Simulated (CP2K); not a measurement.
# A workflow on FH5N2OSn (SMILES [NH2][Sn]([NH2])([OH])[F])

Wanted: a geometry optimisation (singlet FH5N2OSn, GFN2-xTB), then energy and forces (triplet FH5N2OSn, GFN2-xTB), then a structure relaxation (triplet FH5N2OSn, GFN2-xTB), then energy and gradient (singlet FH5N2OSn, GFN2-xTB) of FH5N2OSn and its partners. 

The results are computed with CP2K 2026.2.

**1. The system as given**

FH5N2OSn: 10 atoms, total charge 0, spin state singlet. As SMILES, `[NH2][Sn]([NH2])([OH])[F]`. Geometry: a GFN2-xTB relaxation, a rough one for these elements and not checked as a minimum. The run starts from this shape.

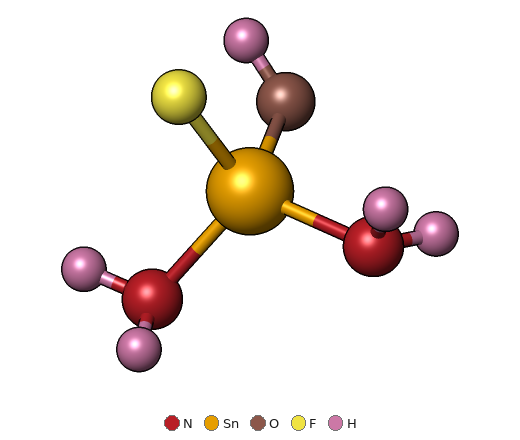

The structure, seen from a chosen angle (nitrogen red, tin amber, oxygen brown, fluorine yellow, hydrogen pink).

**2. A geometry optimisation at GFN2-xTB (run 1)**

gas.inp reads:

```
&FORCE_EVAL
  METHOD Quickstep
  &DFT
    CHARGE 0
    MULTIPLICITY 1
    &QS
      METHOD XTB
      EPS_DEFAULT 1.0E-10
      &XTB
        GFN_TYPE TBLITE
        &TBLITE
          METHOD GFN2
        &END
        CHECK_ATOMIC_CHARGES F
      &END
    &END
    &POISSON
      PERIODIC NONE
      POISSON_SOLVER ANALYTIC
    &END
    &SCF
      SCF_GUESS ATOMIC
      EPS_SCF 1.0E-07
      MAX_SCF 150
      ADDED_MOS 8
      &DIAGONALIZATION
        ALGORITHM STANDARD
      &END
      &MIXING
        METHOD DIRECT_P_MIXING
        ALPHA 0.4
      &END
    &END
    &PRINT
      &MOMENTS
        PERIODIC F
        REFERENCE COM
        MAX_MOMENT 1
      &END
      &MULLIKEN OFF
      &END
      &HIRSHFELD OFF
      &END
    &END
  &END
  &SUBSYS
    &CELL
      ABC [angstrom] 14.1 13.7 13.2
      PERIODIC NONE
    &END
    &COORD
      N     -1.768000     0.171480    -0.709930
      Sn     0.096750     0.139370    -0.001470
      N      0.556340    -1.561550     0.943390
      O      1.391840     0.570700    -1.366840
      F      0.321460     1.650160     1.254360
      H     -2.431600    -0.136810    -0.007630
      H     -2.045680     1.106960    -0.989820
      H      0.964100    -1.364270     1.852620
      H      1.260960    -2.067660     0.415190
      H      1.653820     1.491610    -1.389860
    &END
    &TOPOLOGY
      &CENTER_COORDINATES
      &END
    &END
  &END
&END
&MOTION
  &GEO_OPT
    OPTIMIZER BFGS
    MAX_ITER 100
    MAX_FORCE 4.5E-04
    RMS_FORCE 3.0E-04
  &END
  &PRINT
    &TRAJECTORY
      &EACH
        GEO_OPT 1
      &END
    &END
    &FORCES ON
      &EACH
        GEO_OPT 1
      &END
    &END
    &RESTART OFF
    &END
    &RESTART_HISTORY OFF
    &END
  &END
&END
&GLOBAL
  PROJECT gas
  RUN_TYPE GEO_OPT
  PRINT_LEVEL LOW
&END
```

The run is started by

```console
$ OMP_NUM_THREADS=1 cp2k.psmp -i gas.inp > gas.out 2>&1
```

The log of the run, shortened:

```text
CP2K| version string:                                       CP2K version 2026.2
[...]
 GLOBAL| Method name                                                        CP2K
[...]
 GLOBAL| Run type                                                        GEO_OPT
[...]
                             - Atoms:                                         10
[...]
                             - Spherical basis functions:                     30
[...]
 Number of electrons:                                                         32
[...]
  *** SCF run converged in    28 steps ***
[...]
 ENERGY| Total FORCE_EVAL ( QS ) energy [hartree]            -19.281474652614758
[...]
 OPT| Step number                                                              0
[...]
 OPT| Total energy [hartree]                                      -19.2814746526
[...]
 OPT| Step number                                                              1
[...]
 OPT| Total energy [hartree]                                      -19.2814748635
[...]
 ***                    GEOMETRY OPTIMIZATION COMPLETED                      ***
[...]
  *** SCF run converged in     1 steps ***
[...]
  Fermi energy:                                                -0.30942350694909
[...]
 TB_DIPOLE| Moment [Debye]         -0.92376644      -1.27243194      -0.35176581
 TB_DIPOLE| Derivative [a.u.]       0.00000000       0.00000000       0.00000000
 ENERGY| Total FORCE_EVAL ( QS ) energy [hartree]            -19.281474863520078
[...]
```

Run time: 0.28 s. Hardware: 1 thread of Arm Neoverse V2, shared host.

**3. The triplet: energy and gradient at GFN2-xTB (run 2)**

run.inp reads:

```
&GLOBAL
    PROJECT run
    RUN_TYPE ENERGY_FORCE
    PRINT_LEVEL MEDIUM
&END

&FORCE_EVAL
    METHOD QUICKSTEP
    &DFT
        MULTIPLICITY 3
        UNRESTRICTED_KOHN_SHAM T
        &QS
            METHOD XTB
            EPS_DEFAULT 1.0E-10
            &XTB
                GFN_TYPE TBLITE
                &TBLITE
                    METHOD GFN2
                &END
                CHECK_ATOMIC_CHARGES F
            &END
        &END
        &POISSON
            PERIODIC NONE
            POISSON_SOLVER ANALYTIC
        &END
        # self-consistent field
        &SCF
            SCF_GUESS ATOMIC
            EPS_SCF 1.0E-07
            MAX_SCF 150
            ADDED_MOS 8
            &DIAGONALIZATION
                ALGORITHM STANDARD
            &END
            &MIXING
                METHOD DIRECT_P_MIXING
                ALPHA 0.4
            &END
            &SMEAR ON
                METHOD FERMI_DIRAC
                ELECTRONIC_TEMPERATURE [K] 300
            &END
        &END
        &PRINT
            &MOMENTS
                PERIODIC F
                REFERENCE COM
                MAX_MOMENT 1
            &END
            &MO ON
                ENERGIES T
                OCCUPATION_NUMBERS T
                NDIGITS 6
                &EACH
                    QS_SCF 0
                &END
                ADD_LAST NUMERIC
            &END
            &HIRSHFELD OFF
            &END
        &END
    &END
    &SUBSYS
        &CELL
            ABC 14.1 13.7 13.2
            PERIODIC NONE
        &END
        &COORD
            N      5.670959     7.230397     5.658575
            Sn     7.535630     7.197793     6.367204
            N      7.995063     5.497016     7.312171
            O      8.830648     7.629496     5.001815
            F      7.760392     8.708862     7.622798
            H      5.007573     6.921759     6.360813
            H      5.393002     8.165933     5.379023
            H      8.403034     5.694460     8.221297
            H      8.699854     4.991413     6.783840
            H      9.092736     8.550362     4.978674
        &END
        &TOPOLOGY
            &CENTER_COORDINATES
            &END
        &END
    &END
    &PRINT
        &FORCES ON
        &END
    &END
&END
```

The run is started by

```console
$ OMP_NUM_THREADS=1 cp2k.psmp -i run.inp -o run.out
```

The log of the run, shortened:

```text
CP2K| version string:                                       CP2K version 2026.2
[...]
 GLOBAL| Method name                                                        CP2K
[...]
 GLOBAL| Run type                                                   ENERGY_FORCE
[...]
                             - Atoms:                                         10
[...]
                             - Spherical basis functions:                     30
[...]
 Number of electrons:                                                         17
[...]
  *** SCF run converged in    24 steps ***
[...]
  Fermi energy:                                                -0.30789443717984
[...]
 TB_DIPOLE| Moment [Debye]         -0.92377134      -1.27243015      -0.35176344
 TB_DIPOLE| Derivative [a.u.]       0.00000000       0.00000000       0.00000000
[...]
 ENERGY| Total FORCE_EVAL ( QS ) energy [hartree]            -19.281474863495625
 FORCES| Atomic forces [hartree/bohr]
 FORCES|   Atom     x               y               z               |f|
 FORCES|      1 -6.58447611E-06 -1.11472850E-06  4.91302441E-06   8.29070287E-06
 FORCES|      2 -2.28881770E-05 -5.50126156E-06 -1.50180447E-05   2.79226465E-05
 FORCES|      3 -2.94161446E-06 -2.53030933E-05 -5.15394648E-06   2.59896670E-05
 FORCES|      4  5.31897421E-06 -7.79496252E-06 -6.21314053E-06   1.12984974E-05
 FORCES|      5  9.81466817E-06 -9.84667374E-07 -1.66606670E-05   1.93616917E-05
 FORCES|      6  4.84145376E-05 -3.20437458E-05 -5.01364155E-05   7.67100336E-05
 FORCES|      7 -1.94966285E-05  5.01414556E-05  4.47998828E-05   7.00093822E-05
 FORCES|      8  4.13007911E-06 -1.72622127E-06  3.22835012E-05   3.25923587E-05
 FORCES|      9 -4.27849545E-06  3.23955363E-05  1.30476686E-05   3.51854792E-05
 FORCES|     10 -1.14888676E-05 -8.06831156E-06 -1.86186275E-06   1.41618594E-05
 FORCES| Sum     8.59111637E-17 -4.46691295E-17  1.14515466E-16
 FORCES| Total atomic force                                       1.49966167E-16
[...]
```

It took 0.28 s on 1 thread of Arm Neoverse V2, shared host.

**4. The triplet: a structure relaxation at GFN2-xTB (run 3)**

molecule.inp reads:

```
&GLOBAL
   PROJECT molecule
   RUN_TYPE GEO_OPT
   PRINT_LEVEL LOW
&END GLOBAL
&FORCE_EVAL
   METHOD QUICKSTEP
   &DFT
      MULTIPLICITY 3
      LSD T
      &QS
         METHOD XTB
         EPS_DEFAULT 1.0E-10
         &XTB
            GFN_TYPE TBLITE
            &TBLITE
               METHOD GFN2
            &END TBLITE
            CHECK_ATOMIC_CHARGES F
         &END XTB
      &END QS
      &POISSON
         PERIODIC NONE
         POISSON_SOLVER ANALYTIC
      &END POISSON
      &SCF
         SCF_GUESS ATOMIC
         EPS_SCF 1.0E-07
         MAX_SCF 150
         ADDED_MOS 8
         &DIAGONALIZATION
            ALGORITHM STANDARD
         &END DIAGONALIZATION
         &MIXING
            METHOD DIRECT_P_MIXING
            ALPHA 0.4
         &END MIXING
         &SMEAR ON
            METHOD FERMI_DIRAC
            ELECTRONIC_TEMPERATURE [K] 300
         &END SMEAR
      &END SCF
      &PRINT
         &MOMENTS
            PERIODIC F
            REFERENCE COM
            MAX_MOMENT 1
         &END MOMENTS
         &MULLIKEN OFF
         &END MULLIKEN
         &HIRSHFELD OFF
         &END HIRSHFELD
      &END PRINT
   &END DFT
   &SUBSYS
      &CELL
         ABC 14.1 13.7 13.2
         PERIODIC NONE
      &END CELL
      &COORD
         N      5.670959     7.230397     5.658575
         Sn     7.535630     7.197793     6.367204
         N      7.995063     5.497016     7.312171
         O      8.830648     7.629496     5.001815
         F      7.760392     8.708862     7.622798
         H      5.007573     6.921759     6.360813
         H      5.393002     8.165933     5.379023
         H      8.403034     5.694460     8.221297
         H      8.699854     4.991413     6.783840
         H      9.092736     8.550362     4.978674
      &END COORD
      &TOPOLOGY
         &CENTER_COORDINATES
         &END CENTER_COORDINATES
      &END TOPOLOGY
   &END SUBSYS
&END FORCE_EVAL
&MOTION
   &GEO_OPT
      OPTIMIZER BFGS
      MAX_ITER 100
      MAX_FORCE 4.5E-04
      RMS_FORCE 3.0E-04
   &END GEO_OPT
   &PRINT
      &TRAJECTORY
         &EACH
            GEO_OPT 1
         &END EACH
      &END TRAJECTORY
      &FORCES ON
         &EACH
            GEO_OPT 1
         &END EACH
      &END FORCES
      &RESTART OFF
      &END RESTART
      &RESTART_HISTORY OFF
      &END RESTART_HISTORY
   &END PRINT
&END MOTION
```

The run is started by

```console
$ OMP_NUM_THREADS=1 cp2k.psmp -i molecule.inp -o molecule.out
```

The log of the run, shortened:

```text
CP2K| version string:                                       CP2K version 2026.2
[...]
 GLOBAL| Method name                                                        CP2K
[...]
 GLOBAL| Run type                                                        GEO_OPT
[...]
                             - Atoms:                                         10
[...]
                             - Spherical basis functions:                     30
[...]
 Number of electrons:                                                         17
[...]
  *** SCF run converged in    24 steps ***
[...]
 ENERGY| Total FORCE_EVAL ( QS ) energy [hartree]            -19.281474863495625
[...]
 OPT| Step number                                                              0
[...]
 OPT| Total energy [hartree]                                      -19.2814748635
[...]
 OPT| Step number                                                              1
[...]
 OPT| Total energy [hartree]                                      -19.2814749677
[...]
 ***                    GEOMETRY OPTIMIZATION COMPLETED                      ***
[...]
  *** SCF run converged in     4 steps ***
[...]
  Fermi energy:                                                -0.30698999074362
[...]
 TB_DIPOLE| Moment [Debye]         -0.92413558      -1.27253036      -0.35153259
 TB_DIPOLE| Derivative [a.u.]       0.00000000       0.00000000       0.00000000
 ENERGY| Total FORCE_EVAL ( QS ) energy [hartree]            -19.281474967673979
[...]
```

Run time: 0.32 s. Hardware: 1 thread of Arm Neoverse V2, shared host.

**5. Energy and gradient at GFN2-xTB (run 4)**

job.inp reads:

```
&global
   project_name job
   run_type ENERGY_FORCE
   print_level MEDIUM
&end global
&force_eval
   method Quickstep
   &dft
      charge 0
      multiplicity 1
      &qs
         method XTB
         eps_default 1.0E-10
         &xtb
            gfn_type TBLITE
            &tblite
               method GFN2
            &end tblite
            check_atomic_charges F
         &end xtb
      &end qs
      &poisson
         periodic NONE
         poisson_solver ANALYTIC
      &end poisson
      &scf
         scf_guess ATOMIC
         eps_scf 1.0E-07
         max_scf 150
         added_mos 8
         &diagonalization
            algorithm STANDARD
         &end diagonalization
         &mixing
            method DIRECT_P_MIXING
            alpha 0.4
         &end mixing
      &end scf
      &print
         &moments
            periodic F
            reference COM
            max_moment 1
         &end moments
         &mo ON
            energies T
            occupation_numbers T
            ndigits 6
            &each
               qs_scf 0
            &end each
            add_last NUMERIC
         &end mo
         &hirshfeld OFF
         &end hirshfeld
      &end print
   &end dft
   &subsys
      &cell
         abc [angstrom] 14.1 13.7 13.2
         periodic NONE
      &end cell
      &coord
         N      5.670813     7.230364     5.658474
         Sn     7.535428     7.197598     6.367171
         N      7.994868     5.496847     7.312258
         O      8.830500     7.629305     5.001817
         F      7.760287     8.708707     7.622714
         H      5.007575     6.921406     6.360669
         H      5.392762     8.165998     5.379294
         H      8.402863     5.694293     8.221394
         H      8.699728     4.991411     6.783887
         H      9.092523     8.550188     4.978678
      &end coord
      &topology
         &center_coordinates
         &end center_coordinates
      &end topology
   &end subsys
   ! extra output
   &print
      &forces ON
      &end forces
   &end print
&end force_eval
```

The run is started by

```console
$ OMP_NUM_THREADS=1 cp2k.psmp job.inp > job.out
```

The log of the run, shortened:

```text
CP2K| version string:                                       CP2K version 2026.2
[...]
 GLOBAL| Method name                                                        CP2K
[...]
 GLOBAL| Run type                                                   ENERGY_FORCE
[...]
                             - Atoms:                                         10
[...]
                             - Spherical basis functions:                     30
[...]
 Number of electrons:                                                         32
[...]
  *** SCF run converged in    28 steps ***
[...]
  Fermi energy:                                                -0.30942691387441
[...]
 TB_DIPOLE| Moment [Debye]         -0.92413362      -1.27252912      -0.35153137
 TB_DIPOLE| Derivative [a.u.]       0.00000000       0.00000000       0.00000000
[...]
 ENERGY| Total FORCE_EVAL ( QS ) energy [hartree]            -19.281474967684769
 FORCES| Atomic forces [hartree/bohr]
 FORCES|   Atom     x               y               z               |f|
 FORCES|      1  6.01577470E-07  9.47455936E-06 -8.62660030E-06   1.28276032E-05
 FORCES|      2 -4.88756219E-06  4.18837953E-07 -8.99064199E-06   1.02418423E-05
 FORCES|      3 -4.12980610E-06 -1.25211089E-05  2.37111704E-06   1.33961063E-05
 FORCES|      4  3.59631442E-06 -1.17192071E-05 -3.69047286E-06   1.28020655E-05
 FORCES|      5  7.89304147E-06 -1.24870811E-06 -1.70190908E-05   1.88018304E-05
 FORCES|      6  2.34285298E-05 -3.69067957E-05 -3.91398573E-05   5.86765371E-05
 FORCES|      7 -1.63878192E-05  4.01677029E-05  4.91160768E-05   6.55316258E-05
 FORCES|      8 -4.08654520E-06  5.56359168E-07  1.95675270E-05   1.99974374E-05
 FORCES|      9  4.58981707E-06  1.86810045E-05  8.75627393E-06   2.11357205E-05
 FORCES|     10 -1.06175475E-05 -6.90264410E-06 -2.34433150E-06   1.28792352E-05
 FORCES| Sum     5.08016480E-17 -1.31833902E-16 -4.59430671E-17
 FORCES| Total atomic force                                       1.48565644E-16
[...]
```

Run time: 0.26 s. Hardware: 1 thread of Arm Neoverse V2, shared host.

**6. What came out**

| quantity | value |
| --- | --- |
| run 1, GFN2-xTB: total energy at the end | -19.28147 Eh |
| run 1, GFN2-xTB: dipole moment (from atomic charges alone) | 1.61 D |
| run 4, GFN2-xTB: HOMO energy | -11.53 eV |
| run 4, GFN2-xTB: LUMO energy | -7.54 eV |
| run 4, GFN2-xTB: HOMO–LUMO gap | 3.99 eV |
| run 4, GFN2-xTB: largest force on an atom | 0.003 eV/Å |
| triplet, run 2 | no result (the spin typed was ignored) |
| triplet, run 3 | no result (the spin typed was ignored) |

**Reading.** The optimisation (run 1, GFN2-xTB) took 1 steps and changed the energy by -0.000 eV. 2 of the 4 runs gave no usable result.
